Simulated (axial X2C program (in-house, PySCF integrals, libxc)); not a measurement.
**ITe⁻: relativistic diatomic calculation**

- system: ITe⁻, single determinant with M_S = 0 and |Λ| = 0.
- method: PBE0, spin-free X2C-1e, I dyall-acv3z, Te dyall-acv3z (cores contracted) (axial X2C program (in-house, PySCF integrals, libxc))

## Input file
```
{"zs": [53, 52], "q": -1, "bas": ["dyall-acv3z", "dyall-acv3z"], "levels": ["PBE0", "HF", "B3LYP"], "cc": true, "r0": 2.69, "thr": -1.0, "nmax": 90, "npts": 10, "nst": 2, "ntry": 6}
```

The line is the task of a batch: nuclear charges, charge, bases, the levels to run, a first guess of the distance and further settings. This report covers PBE0 without spin-orbit coupling. The log is that of the reference distance 2.787 Å, started from orbitals converged before.

The run was one of a batch that the task file lists, launched with:
```bash
python <driver script> task.json out
```

## The program's output
```
spin-free X2C-1e  PBE0
basis functions 280  fitting functions 1387  grid points 5806
iter        total energy     max residual
   1     -13908.939220915     4.36e-05
   2     -13908.939220933     9.77e-06
   3     -13908.939220935     6.43e-06
converged
one-electron -20143.31347277  Coulomb 6071.54849696  exact exchange -88.82284080  xc functional -271.64253934  nuclear repulsion 523.29113502
```

## The points of the curve

```tsv
R (Å)	E (hartree)	dipole (D; origin at the first atom, positive when the second is positive)	highest filled (eV)	lowest empty (eV)
2.620	−13908.935825	−8.38	−0.65	2.50
2.703	−13908.938823	−8.47	−0.75	2.27
2.787	−13908.939221	−8.54	−0.85	2.03
2.885	−13908.937357	−8.59	−0.95	1.73
2.982	−13908.933823	−8.63	−1.06	1.45
```

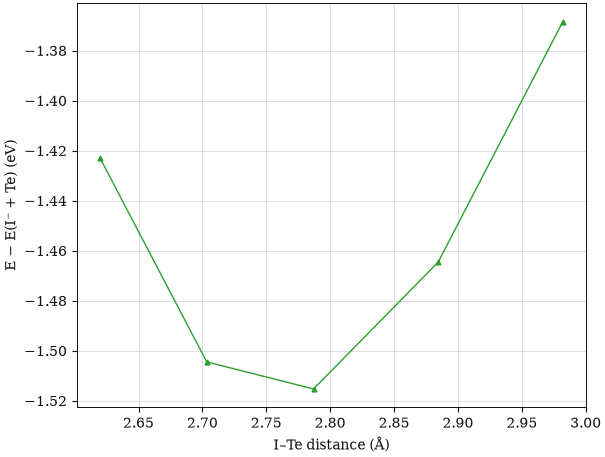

*Energy at 5 bond lengths, for one set of occupations held fixed; the line joins the points.*

A polynomial of degree 3 through 5 points gives rₑ = 2.759 Å, ωₑ = 185.0 cm⁻¹ and Bₑ = 0.03449 cm⁻¹. The minimum lies 1.52 eV below I⁻ + Te, each computed as one determinant at the same level.

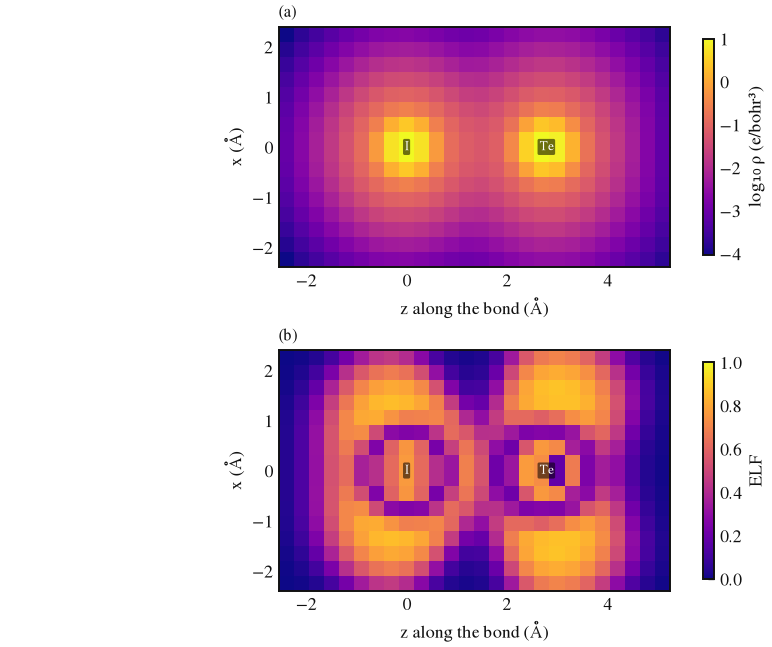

*(a) electron density on a logarithmic scale; (b) electron localisation function, in a plane that holds the axis, at 2.79 Å, on points 0.3 Å apart (one half computed, the other mirrored); the structure near the nuclei is finer than these points.*

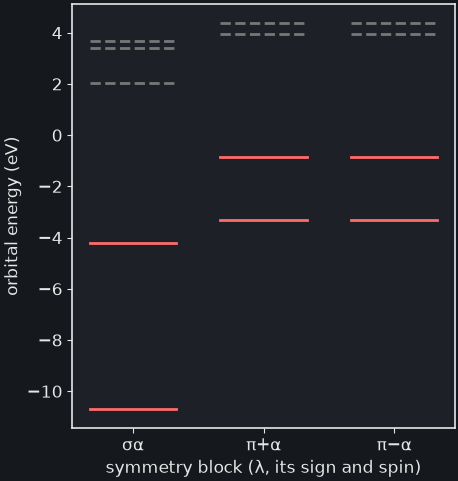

*Orbital energies near the frontier at 2.79 Å, filled (solid) and empty (dashed); a label such as π−α means λ = −1 and α spin, and the β levels equal the α ones.*

The highest filled orbital (π+α; 80 % Te p, 10 % I p) lies at −0.85 eV, the lowest empty one (σα; 50 % Te p, 24 % I p) at 2.03 eV.

## Results in brief

- outcome: converged
- bond length rₑ: 2.759 Å
- ωₑ: 185.0 cm⁻¹
- energy at the minimum: −13908.93933 hartree
- depth below the fragments: 1.52 eV
- hardware: 1 thread of INTEL XEON PLATINUM @ 2.30GHz (Emerald Rapids), 24 GiB of memory available, shared host
- wall time: 6.1 s
- peak memory: 1.1 GiB

## Remarks

To bear in mind: 5 of the 10 points asked for were kept.
